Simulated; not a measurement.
# Run report: AlN$_{2}$H$_{6}$F, geometry relaxation

AlN$_{2}$H$_{6}$F, computed with RKS LDA/6-31G*.

The input holds or restrains some coordinates. It belongs to a series of runs on one base structure; here: pulled along the bonds that form and break, towards end B. Figures and captions count atoms from 1; the log counts them from 0 in places.

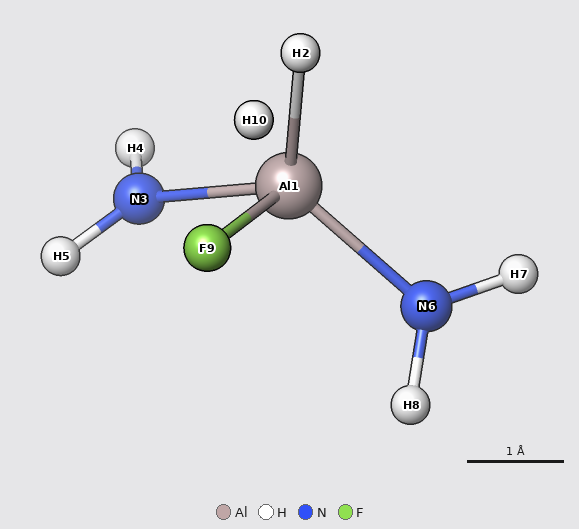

Figure 1. The starting structure (ball-and-stick view, seen at a tilt; atoms are numbered from 1 in the order of the input). Sticks mark near contacts.

## Summary

| quantity | value |
| --- | --- |
| outcome | converged under the restraints of the input |
| total energy | −12322.0392 eV |
| mean-field energy | −12322.0392 eV |
| largest force (length of the vector) at the end, held atoms and coordinates included | 1.850 eV/Å |
| hardware | 1 thread of Arm Neoverse V1, 24 GiB of memory available, shared host |
| wall time | 19 s |
| peak memory | 0.12 GiB |

## Input file
```yaml
crystal:
  periodic: [false, false, false]
  atoms:
    - { symbol: Al, position_ang: [0.0, 0.0, 0.0] }
    - { symbol: H, position_ang: [0.0, 0.0, 1.91] }
    - { symbol: "N", position_ang: [1.6627, 0.0, -0.96] }
    - { symbol: H, position_ang: [2.1293, -0.9179, -1.2118] }
    - { symbol: H, position_ang: [2.1141, 0.9179, -1.2382] }
    - { symbol: "N", position_ang: [-1.6627, 0.0, -0.96] }
    - { symbol: H, position_ang: [-2.3316, -0.8164, -0.8614] }
    - { symbol: H, position_ang: [-1.9118, 0.8164, -1.5886] }
    - { symbol: F, position_ang: [0.0892, 1.8864, 0.6275] }
    - { symbol: H, position_ang: [0.0478, 1.0118, 1.7645] }
basis:
  gaussian: { orbitals: "6-31G*" }
hamiltonian:
  xc: lda
relax:
  f_tol: 0.15
  max_steps: 25
  restrain:
    - { distance: [0, 8], at: 1.69, k: 30.0 }
    - { distance: [9, 1], at: 0.66, k: 30.0 }
    - { distance: [0, 1], at: 2.76, k: 30.0 }
    - { distance: [9, 8], at: 2.12, k: 30.0 }
```

Launch command:
```bash
dft run input.yaml --threads 1 --pin off --max-ram 2048MiB --backend cpu --events-out ev --progress --plain --runs-dir out
```

## What the program printed
```
The last accepted step is kept in [file] (removed where the run ends without a failure and the disk answers)
Engine: dft, aarch64-unknown-linux-gnu
Functional definition: SPW92
  exchange = slater_x
  correlation = pw_c
968 factors; their error is unknown
mean field evaluation 1: about -12301.6824 eV, gradient 9.4e1 eV
mean field evaluation 2: about -12202.8666 eV, gradient 1.9e2 eV
mean field evaluation 4: about -12319.1891 eV, gradient 9.7e0 eV
mean field evaluation 8: about -12319.4804 eV, gradient 2.4e-1 eV
mean field evaluation 16: about -12319.4440 eV, gradient 3.5e-4 eV
mean field -12319.44396102 eV, -452.7312151483 hartree, gradient 1.8e-5 eV, S^2 0.000000; 0 other end points of the search recorded, 0 dependent functions left out
the calculation of the forces begins
reference -12319.44400663 eV, -452.7312168245 hartree; 21, 21 occupied and 55, 55 virtual orbitals, 968 factors
relax step   1: F+E_penalty+E_count = -12319.44396102 eV  Δ(F+E_penalty+E_count) = +0.000e0 eV  max|allowed force component| = 4.029e0 eV/Å  E_restraint = 21.20490770 eV  max|allowed force component, restraints' pulls added| = 2.488e1 eV/Å  Δτ_max = 0.0000 Å  (28 SCF iters, accepted)
  distance Al 0 - F 8 = 1.9900 Å
  distance H 9 - H 1 = 1.0233 Å
  distance Al 0 - H 1 = 1.9100 Å
  distance H 9 - F 8 = 1.4351 Å
these checks for a lower state are left out or cut short: starts, cluster_reference, orbital_swaps, neighbouring_geometries, increment
968 factors; their error is unknown
mean field -12320.35437663 eV, -452.7646723050 hartree, gradient 9.9e-6 eV, S^2 0.000000; 0 other end points of the search recorded, 0 dependent functions left out
the calculation of the forces begins
reference -12320.35442274 eV, -452.7646739995 hartree; 21, 21 occupied and 55, 55 virtual orbitals, 968 factors
relax step   2: F+E_penalty+E_count = -12320.35437663 eV  Δ(F+E_penalty+E_count) = -9.104e-1 eV  max|allowed force component| = 4.496e0 eV/Å  E_restraint = 7.71617201 eV  max|allowed force component, restraints' pulls added| = 1.366e1 eV/Å  Δτ_max = 0.1942 Å  (32 SCF iters, accepted)
  distance Al 0 - F 8 = 1.9006 Å
  distance H 9 - H 1 = 0.8382 Å
  distance Al 0 - H 1 = 2.2578 Å
  distance H 9 - F 8 = 1.6887 Å
these checks for a lower state are left out or cut short: starts, cluster_reference, orbital_swaps, neighbouring_geometries, increment
968 factors; their error is unknown
mean field evaluation 32: about -12321.1015 eV, gradient 3.4e-5 eV
mean field -12321.10154202 eV, -452.7921301266 hartree, gradient 4.5e-6 eV, S^2 0.000000; 0 other end points of the search recorded, 0 dependent functions left out
the calculation of the forces begins
reference -12321.10158815 eV, -452.7921318220 hartree; 21, 21 occupied and 55, 55 virtual orbitals, 968 factors
relax step   3: F+E_penalty+E_count = -12321.10154202 eV  Δ(F+E_penalty+E_count) = -7.472e-1 eV  max|allowed force component| = 3.050e0 eV/Å  E_restraint = 1.17673698 eV  max|allowed force component, restraints' pulls added| = 6.830e0 eV/Å  Δτ_max = 0.1948 Å  (33 SCF iters, accepted)
  distance Al 0 - F 8 = 1.7668 Å
  distance H 9 - H 1 = 0.7200 Å
  distance Al 0 - H 1 = 2.5399 Å
  distance H 9 - F 8 = 1.9769 Å
these checks for a lower state are left out or cut short: starts, cluster_reference, orbital_swaps, neighbouring_geometries, increment
968 factors; their error is unknown
mean field -12321.48598283 eV, -452.8062580659 hartree, gradient 5.7e-6 eV, S^2 0.000000; 0 other end points of the search recorded, 0 dependent functions left out
the calculation of the forces begins
reference -12321.48602794 eV, -452.8062597236 hartree; 21, 21 occupied and 55, 55 virtual orbitals, 968 factors
relax step   4: F+E_penalty+E_count = -12321.48598283 eV  Δ(F+E_penalty+E_count) = -3.844e-1 eV  max|allowed force component| = 2.269e0 eV/Å  E_restraint = 0.04901387 eV  max|allowed force component, restraints' pulls added| = 8.768e-1 eV/Å  Δτ_max = 0.1944 Å  (28 SCF iters, accepted)
  distance Al 0 - F 8 = 1.6649 Å
  distance H 9 - H 1 = 0.7106 Å
  distance Al 0 - H 1 = 2.7571 Å
  distance H 9 - F 8 = 2.1281 Å
these checks for a lower state are left out or cut short: starts, cluster_reference, orbital_swaps, neighbouring_geometries, increment
968 factors; their error is unknown
mean field -12321.69520906 eV, -452.8139469878 hartree, gradient 1.5e-5 eV, S^2 0.000000; 0 other end points of the search recorded, 0 dependent functions left out
the calculation of the forces begins
reference -12321.69525401 eV, -452.8139486400 hartree; 21, 21 occupied and 55, 55 virtual orbitals, 968 factors
relax step   5: F+E_penalty+E_count = -12321.69520906 eV  Δ(F+E_penalty+E_count) = -2.092e-1 eV  max|allowed force component| = 1.505e0 eV/Å  E_restraint = 0.07374439 eV  max|allowed force component, restraints' pulls added| = 5.020e-1 eV/Å  Δτ_max = 0.2000 Å  (26 SCF iters, accepted)
  distance Al 0 - F 8 = 1.6711 Å
  distance H 9 - H 1 = 0.7265 Å
  distance Al 0 - H 1 = 2.7570 Å
  distance H 9 - F 8 = 2.1312 Å
these checks for a lower state are left out or cut short: starts, cluster_reference, orbital_swaps, neighbouring_geometries, increment
968 factors; their error is unknown
mean field -12321.82576528 eV, -452.8187448406 hartree, gradient 4.4e-6 eV, S^2 0.000000; 0 other end points of the search recorded, 0 dependent functions left out
the calculation of the forces begins
reference -12321.82580993 eV, -452.8187464815 hartree; 21, 21 occupied and 55, 55 virtual orbitals, 968 factors
relax step   6: F+E_penalty+E_count = -12321.82576528 eV  Δ(F+E_penalty+E_count) = -1.306e-1 eV  max|allowed force component| = 1.331e0 eV/Å  E_restraint = 0.07830012 eV  max|allowed force component, restraints' pulls added| = 6.439e-1 eV/Å  Δτ_max = 0.1949 Å  (27 SCF iters, accepted)
  distance Al 0 - F 8 = 1.6839 Å
  distance H 9 - H 1 = 0.7320 Å
  distance Al 0 - H 1 = 2.7597 Å
  distance H 9 - F 8 = 2.1209 Å
these checks for a lower state are left out or cut short: starts, cluster_reference, orbital_swaps, neighbouring_geometries, increment
968 factors; their error is unknown
mean field -12321.91324080 eV, -452.8219595066 hartree, gradient 1.6e-5 eV, S^2 0.000000; 0 other end points of the search recorded, 0 dependent functions left out
the calculation of the forces begins
reference -12321.91328529 eV, -452.8219611417 hartree; 21, 21 occupied and 55, 55 virtual orbitals, 968 factors
relax step   7: F+E_penalty+E_count = -12321.91324080 eV  Δ(F+E_penalty+E_count) = -8.748e-2 eV  max|allowed force component| = 1.408e0 eV/Å  E_restraint = 0.07459247 eV  max|allowed force component, restraints' pulls added| = 6.495e-1 eV/Å  Δτ_max = 0.2000 Å  (26 SCF iters, accepted)
  distance Al 0 - F 8 = 1.6809 Å
  distance H 9 - H 1 = 0.7298 Å
  distance Al 0 - H 1 = 2.7622 Å
  distance H 9 - F 8 = 2.1240 Å
these checks for a lower state are left out or cut short: starts, cluster_reference, orbital_swaps, neighbouring_geometries, increment
968 factors; their error is unknown
mean field evaluation 64: about -12321.6949 eV, gradient 8.3e0 eV
mean field -12322.00005597 eV, -452.8251499052 hartree, gradient 5.1e-6 eV, S^2 0.000000; 0 other end points of the search recorded, 0 dependent functions left out
the calculation of the forces begins
reference -12322.00010004 eV, -452.8251515247 hartree; 21, 21 occupied and 55, 55 virtual orbitals, 968 factors
relax step   8: F+E_penalty+E_count = -12322.00005597 eV  Δ(F+E_penalty+E_count) = -8.682e-2 eV  max|allowed force component| = 1.613e0 eV/Å  E_restraint = 0.06415405 eV  max|allowed force component, restraints' pulls added| = 2.576e-1 eV/Å  Δτ_max = 0.2000 Å  (27 SCF iters, accepted)
  distance Al 0 - F 8 = 1.6780 Å
  distance H 9 - H 1 = 0.7242 Å
  distance Al 0 - H 1 = 2.7604 Å
  distance H 9 - F 8 = 2.1223 Å
these checks for a lower state are left out or cut short: starts, cluster_reference, orbital_swaps, neighbouring_geometries, increment
968 factors; their error is unknown
mean field -12322.03920208 eV, -452.8265884985 hartree, gradient 4.8e-6 eV, S^2 0.000000; 0 other end points of the search recorded, 0 dependent functions left out
the calculation of the forces begins
reference -12322.03924565 eV, -452.8265900994 hartree; 21, 21 occupied and 55, 55 virtual orbitals, 968 factors
relax step   9: F+E_penalty+E_count = -12322.03920208 eV  Δ(F+E_penalty+E_count) = -3.915e-2 eV  max|allowed force component| = 1.704e0 eV/Å  E_restraint = 0.06046652 eV  max|allowed force component, restraints' pulls added| = 9.771e-2 eV/Å  Δτ_max = 0.2000 Å  (27 SCF iters, accepted)
```

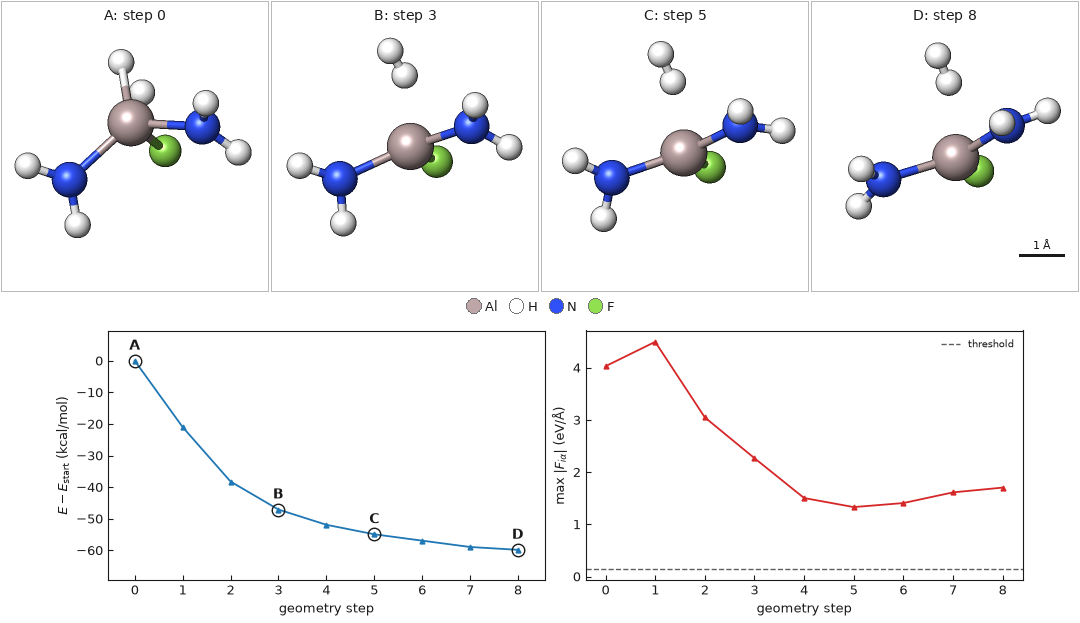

Figure 2. Frames of the restrained relaxation (ball-and-stick view, seen at an oblique angle) above the curves, on which the letters mark them (the first geometry is step 0 here and step 1 in the log).

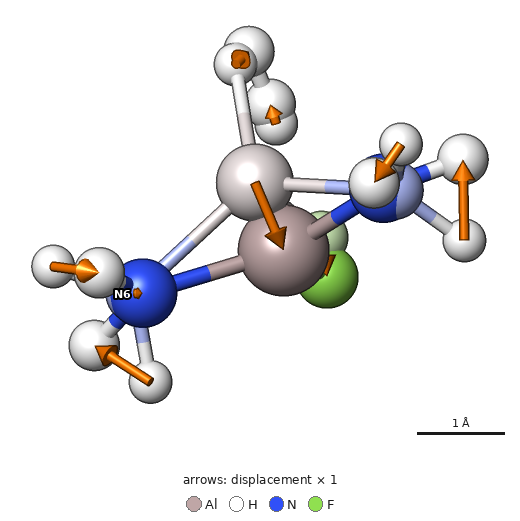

Figure 3. Start (faint) and end (solid) with the displacements as orange arrows, at true length (ball-and-stick view, seen at an oblique angle). The two geometries are laid on each other by the best rigid fit. The largest move after the best rigid fit is that of H5, 0.94 Å. By element the largest moves are H 0.94 Å, Al 0.86 Å, F 0.46 Å, N 0.13 Å. Among the contacts that change: Al1–H2 1.910 → 2.759 Å, Al1–F9 1.990 → 1.676 Å, H2–H10 1.023 → 0.722 Å, Al1–N3 1.920 → 1.765 Å. New bonds form: H2–H10 (1.02 → 0.72 Å). Among the angles that change: N3–Al1–F9 96.8° → 118.0°, N6–Al1–F9 101.3° → 117.3°, H4–N3–H5 120.0° → 111.0°. The energy falls by 59.8 kcal/mol in 8 geometry steps. Largest force component: 4 eV/Å at the start, 1.7 eV/Å at the end. (Atoms are counted from 1 in the order of the input.)

```
  distance Al 0 - F 8 = 1.6764 Å
  distance H 9 - H 1 = 0.7220 Å
  distance Al 0 - H 1 = 2.7593 Å
  distance H 9 - F 8 = 2.1204 Å
968 factors; their error is unknown
mean field -12322.03920208 eV, -452.8265884984 hartree, gradient 1.7e-5 eV, S^2 0.000000; 1 other end points of the search recorded, 0 dependent functions left out
the calculation of the forces begins
reference -12322.03924565 eV, -452.8265900994 hartree; 21, 21 occupied and 55, 55 virtual orbitals, 968 factors
Total energy: -12322.03924565 eV, -452.8265900994 hartree
Atom 0 at    -0.004590     0.678191    -0.537325 Å, force    -0.021279     0.312652     0.177179 eV/Å
Atom 1 at     0.124607     0.195154     2.176243 Å, force     0.147245    -1.700574     0.712182 eV/Å
Atom 2 at     1.556765    -0.062423    -0.897125 Å, force     0.084809     0.036263     0.037788 eV/Å
Atom 3 at     1.706391    -0.856821    -1.518894 Å, force    -0.014465     0.011559     0.006147 eV/Å
Atom 4 at     2.446745     0.319321    -0.568308 Å, force    -0.095766    -0.049744    -0.033991 eV/Å
Atom 5 at    -1.569169    -0.003066    -0.995847 Å, force    -0.073619     0.083891    -0.007414 eV/Å
Atom 6 at    -1.748779    -0.947720    -1.336765 Å, force     0.035021     0.043729    -0.003191 eV/Å
Atom 7 at    -2.429932     0.549221    -0.967855 Å, force     0.078848    -0.097712     0.015648 eV/Å
Atom 8 at    -0.010192     2.168099     0.231043 Å, force     0.003561    -0.344248    -0.199446 eV/Å
Atom 9 at     0.065154     0.858244     1.896833 Å, force    -0.144355     1.704185    -0.704902 eV/Å
Dipole moment:     0.004741    -0.429139    -0.232004 e Å
```

## Trajectory as extended XYZ (Å, eV, eV/Å), 9 frames, from step=1 to step=9
```
10
Properties=species:S:1:pos:R:3:forces:R:3 step=1 energy=-12319.44396
Al    0.0000    0.0000    0.0000    0.2577   4.0293  -2.2218
H     0.0000    0.0000    1.9100    0.0062   0.6687  -0.2060
N     1.6627    0.0000   -0.9600   -1.2941  -0.9436   0.9239
H     2.1293   -0.9179   -1.2118   -0.3060   1.7412   0.0341
H     2.1141    0.9179   -1.2382   -0.3613  -1.5663   0.5929
N    -1.6627    0.0000   -0.9600    0.9859  -1.1038   1.3975
H    -2.3316   -0.8164   -0.8614    0.6177   1.5886  -0.5744
H    -1.9118    0.8164   -1.5886    0.2319  -1.4194   0.9390
F     0.0892    1.8864    0.6275   -0.0663  -2.2330   0.4121
H     0.0478    1.0118    1.7645   -0.0717  -0.7618  -1.2974
10
Properties=species:S:1:pos:R:3:forces:R:3 step=2 energy=-12320.35438
Al    0.0037    0.1033   -0.1637    0.1676   4.4964  -0.8319
H     0.0026    0.0629    2.0937    0.0065   0.2997  -0.1038
N     1.6632   -0.0038   -0.9625   -0.9863  -0.8409   0.5307
H     2.1278   -0.9049   -1.2126   -0.1170   1.2270  -0.0877
H     2.1140    0.9027   -1.2329   -0.1511  -1.1620   0.4905
N    -1.6638   -0.0044   -0.9589    0.8375  -0.9090   0.8741
H    -2.3275   -0.8049   -0.8656    0.3859   1.1051  -0.4869
H    -1.9128    0.8018   -1.5810    0.0067  -1.0382   0.7067
F     0.0893    1.8793    0.5076   -0.1019  -2.4893  -0.7685
H     0.0404    0.8664    1.8579   -0.0479  -0.6890  -0.3232
10
Properties=species:S:1:pos:R:3:forces:R:3 step=3 energy=-12321.10154
Al    0.0066    0.2346   -0.3076   -0.0172   3.0497  -0.1206
H     0.0037    0.0790    2.2275   -0.1001  -2.1315   0.8157
N     1.6558   -0.0118   -0.9612   -0.4854  -0.4071   0.2103
H     2.1251   -0.8919   -1.2142    0.0070   0.6697  -0.1696
H     2.1142    0.8825   -1.2239    0.0840  -0.8578   0.3239
N    -1.6554   -0.0134   -0.9559    0.6013  -0.3894   0.3577
H    -2.3205   -0.7935   -0.8705    0.1791   0.5781  -0.3484
H    -1.9163    0.7843   -1.5692   -0.2535  -0.7454   0.4562
F     0.0887    1.8683    0.3603   -0.0940  -1.6905  -0.6563
H     0.0352    0.7603    1.9966    0.0787   1.9242  -0.8688
10
Properties=species:S:1:pos:R:3:forces:R:3 step=4 energy=-12321.48598
Al    0.0050    0.3855   -0.4302   -0.0149   0.3622  -0.1638
H     0.0053    0.0572    2.3073   -0.0910  -2.2685   0.8519
N     1.6517   -0.0216   -0.9605   -0.4683   0.0929   0.1556
H     2.0958   -0.8939   -1.2388    0.0440   0.1493  -0.2043
H     2.1796    0.8343   -1.1775    0.2669  -0.4783   0.1774
N    -1.6450   -0.0220   -0.9619    0.5761   0.1258   0.0790
H    -2.2841   -0.8076   -0.8751    0.0040   0.0602  -0.1629
H    -1.9855    0.7531   -1.5474   -0.3843  -0.3845   0.1815
F     0.0822    1.8846    0.2900   -0.0091   0.1614  -0.0180
H     0.0321    0.7286    2.0761    0.0765   2.1795  -0.8965
10
Properties=species:S:1:pos:R:3:forces:R:3 step=5 energy=-12321.69521
Al    0.0167    0.4581   -0.4607    0.0063   0.2936  -0.0941
H     0.0127    0.0467    2.2654    0.0706  -1.4774   0.8000
N     1.6581   -0.0274   -0.9250   -0.2002   0.1405   0.0599
H     2.0449   -0.8988   -1.2909   -0.0433   0.2223  -0.0716
H     2.2849    0.7847   -1.0213    0.0827  -0.5020   0.1213
N    -1.6272   -0.0221   -0.9321    0.2283   0.2453  -0.0947
H    -2.2174   -0.8465   -0.8411    0.1024   0.0275  -0.0872
H    -2.0967    0.7506   -1.4278   -0.1546  -0.3812   0.2398
F     0.0916    1.9824    0.2202   -0.0249  -0.0735  -0.0615
H    -0.0305    0.6704    1.8953   -0.0674   1.5048  -0.8118
10
Properties=species:S:1:pos:R:3:forces:R:3 step=6 energy=-12321.82576
Al    0.0156    0.5210   -0.5295    0.0795   0.7511   0.5389
H     0.0131    0.0555    2.1906    0.0506  -1.3232   0.5949
N     1.6269   -0.0358   -0.9229    0.6133   0.3345  -0.0329
H     1.9606   -0.8935   -1.3592   -0.0036   0.0737  -0.0777
H     2.3595    0.6964   -0.8643   -0.2537  -0.6439   0.0319
N    -1.5940   -0.0254   -0.9474   -0.6262   0.2274  -0.3437
H    -2.1109   -0.9018   -0.8766    0.1657   0.0541  -0.0719
H    -2.1926    0.7342   -1.3150    0.0616  -0.4636   0.2620
F     0.0842    2.0274    0.2198   -0.0431  -0.3412  -0.2980
H    -0.0253    0.7202    1.8864   -0.0442   1.3310  -0.6035
10
Properties=species:S:1:pos:R:3:forces:R:3 step=7 energy=-12321.91324
Al   -0.0182    0.5752   -0.5218    0.1742   0.5000   0.3241
H     0.1303    0.0940    2.1941    0.0971  -1.3915   0.6151
N     1.5872   -0.0528   -0.8726    0.4318   0.2776   0.0218
H     1.8623   -0.8967   -1.3760   -0.0231   0.1192  -0.0162
H     2.3749    0.6069   -0.7531   -0.2685  -0.5115  -0.0124
N    -1.6058   -0.0174   -0.9867   -0.6495   0.0493  -0.2378
H    -2.0217   -0.9544   -1.0476    0.2660   0.3329  -0.0349
H    -2.2806    0.7088   -1.2801    0.1421  -0.4379   0.2259
F     0.0328    2.0771    0.2311   -0.0564  -0.3464  -0.2731
H     0.0758    0.7573    1.8948   -0.1137   1.4083  -0.6124
10
Properties=species:S:1:pos:R:3:forces:R:3 step=8 energy=-12322.00006
Al   -0.0071    0.6204   -0.5276    0.0398   0.4315   0.2108
H     0.1117    0.1506    2.1899    0.1038  -1.6017   0.7046
N     1.5767   -0.0728   -0.8731    0.2124   0.0658  -0.0055
H     1.7856   -0.8648   -1.4833   -0.0317   0.0906   0.0471
H     2.4233    0.4651   -0.6535   -0.1440  -0.2239  -0.0272
N    -1.5914   -0.0088   -0.9778   -0.2576  -0.0165  -0.1036
H    -1.8767   -0.9694   -1.1846    0.1164   0.1812  -0.0113
H    -2.3652    0.6478   -1.1282    0.0795  -0.2058   0.1032
F     0.0137    2.1197    0.2253   -0.0106  -0.3340  -0.2175
H     0.0664    0.8104    1.8949   -0.1080   1.6128  -0.7006
10
Properties=species:S:1:pos:R:3:forces:R:3 step=9 energy=-12322.03920
Al   -0.0046    0.6782   -0.5373   -0.0213   0.3127   0.1772
H     0.1246    0.1952    2.1762    0.1472  -1.7006   0.7122
N     1.5568   -0.0624   -0.8971    0.0848   0.0363   0.0378
H     1.7064   -0.8568   -1.5189   -0.0145   0.0116   0.0061
H     2.4467    0.3193   -0.5683   -0.0958  -0.0497  -0.0340
N    -1.5692   -0.0031   -0.9958   -0.0736   0.0839  -0.0074
H    -1.7488   -0.9477   -1.3368    0.0350   0.0437  -0.0032
H    -2.4299    0.5492   -0.9679    0.0788  -0.0977   0.0156
F    -0.0102    2.1681    0.2310    0.0036  -0.3442  -0.1994
H     0.0652    0.8582    1.8968   -0.1444   1.7042  -0.7049
```
